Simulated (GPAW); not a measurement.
Consider zinc-blende (GaAs)1-x(AlAs)x, x = 0.75.

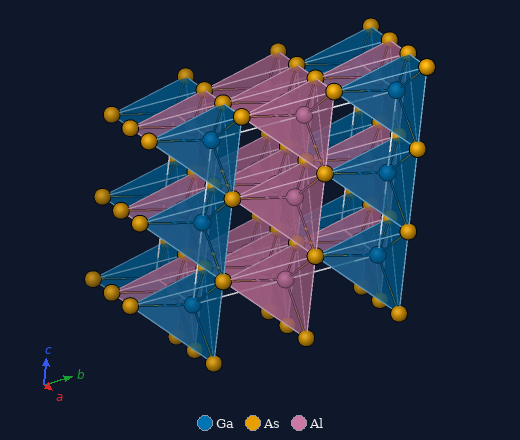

The structure (gallium blue, arsenic orange, aluminium pink). Some periodic images of atoms are drawn too.

```xyz
16
Lattice="0.0000 5.6590 5.6590 5.6590 0.0000 5.6590 5.6590 5.6590 0.0000" Properties=species:S:1:pos:R:3 pbc="T T T"
Ga   11.3078   11.3131   11.3066
As    1.4032    1.4107    1.4207
Ga    2.8236    8.4790    5.6625
As    4.2406    4.2396    1.4156
Al    2.8345    0.0133    2.8341
As    4.2398    1.4322    4.2469
Al    5.6649    8.4897    8.4864
As    7.0783    4.2456    4.2387
Al   11.3046    8.4897    8.4843
As    1.4084    4.2353    4.2386
Al    8.4724    5.6534    8.4806
As    4.2334    7.0667    4.2291
Al    8.4748    8.4911    5.6734
As    4.2341    4.2503    7.0751
Al    5.6466    5.6511    5.6443
As    7.0582    7.0634    7.0671
```

Absorber: atom 6, with 2 Al at 2.45 Å, 1 Ga at 2.45 Å and 1 Al at 2.45 Å (tetrahedral). Method: GPAW, LDA, excited-electron core hole (neutral cell), 16-atom cell with 8.0 Å between holes, 4×4×4 k points, dipole transitions, Gaussian full width 2.14 eV up to 4 eV, rising linearly to 3.5 eV at 25 eV.

Q: Where do the maxima of the As K edge fall?

Main maxima up to 26 eV above the zero (height): 4.4 eV (1.42), 6.8 eV (1.39), 13.2 eV (0.94), 17.8 eV (0.95) and 25.6 eV (1.08). A K edge sees empty p states on the absorber. 

The As K spectrum (energy from the bottom of the conduction band, which holds the excited electron; intensity scaled to a mean of 1 over the first 20 eV):

| E (eV) | intensity |
| --- | --- |
| -2.0 | 0.00 |
| -0.5 | 0.07 |
| 1.0 | 0.61 |
| 2.5 | 1.06 |
| 4.0 | 1.40 |
| 5.5 | 1.32 |
| 7.0 | 1.38 |
| 8.5 | 1.15 |
| 10.0 | 0.90 |
| 11.5 | 0.83 |
| 13.0 | 0.94 |
| 14.5 | 0.84 |
| 16.0 | 0.82 |
| 17.5 | 0.94 |
| 19.0 | 0.91 |
| 20.5 | 0.92 |
| 22.0 | 0.87 |
| 23.5 | 0.88 |
| 25.0 | 1.05 |
| 26.5 | 1.00 |

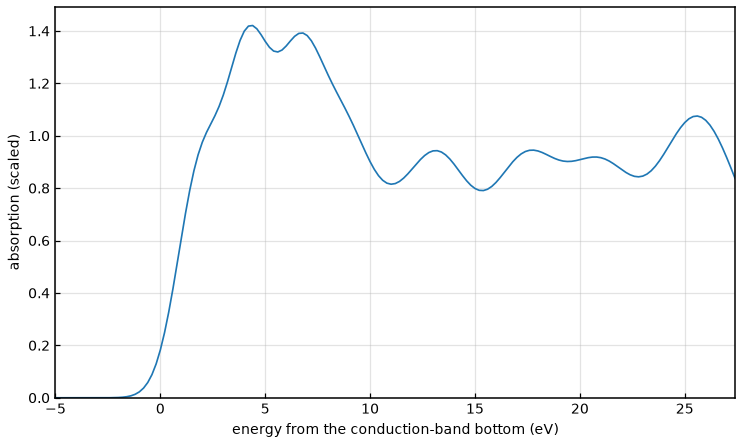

The As K edge.

The script folds with a Gaussian, whereas the core hole's own line is a Lorentzian, so the onset is too steep and the first peak too high. Lifetime broadening is put in by hand, and intensities beyond about 20 eV depend on it and on the partial waves.

What the underlying runs cost (GPAW, LDA, Al3GaAs4, 16 atoms, k-mesh 3×3×3, cutoff 400 eV), all on 4 MPI ranks of Arm Neoverse V1, shared host:

| run | spectrum's k-mesh | empty bands | core hole | wall time |
| --- | --- | --- | --- | --- |
| SCF | – | – | – | 43 s |
| core-level spectrum | 4×4×4 | 185 | XCH | 5.7 min |

[Banner, clock and machine lines of the logs are left out without a mark of their own.]

[Logs are printed without paths, hosts, clocks, repeated set-up lines and the standing remarks that a program may print on its own settings, such as how far it seeks lower states.]

[Hosts, paths, dates, database ids (printed as entryN), source tags and the programs' standing remarks are cut or masked in the printed files.]

[Lists of maxima count a maximum above −3 eV only where it reaches 4 % of the highest in the window and stands out from its surroundings by 2 % of it (1.5 % where it reaches 55 %); shoulders and weaker maxima are passed over, and of the rest the first, up to two pre-edge ones and the few strongest are named.]
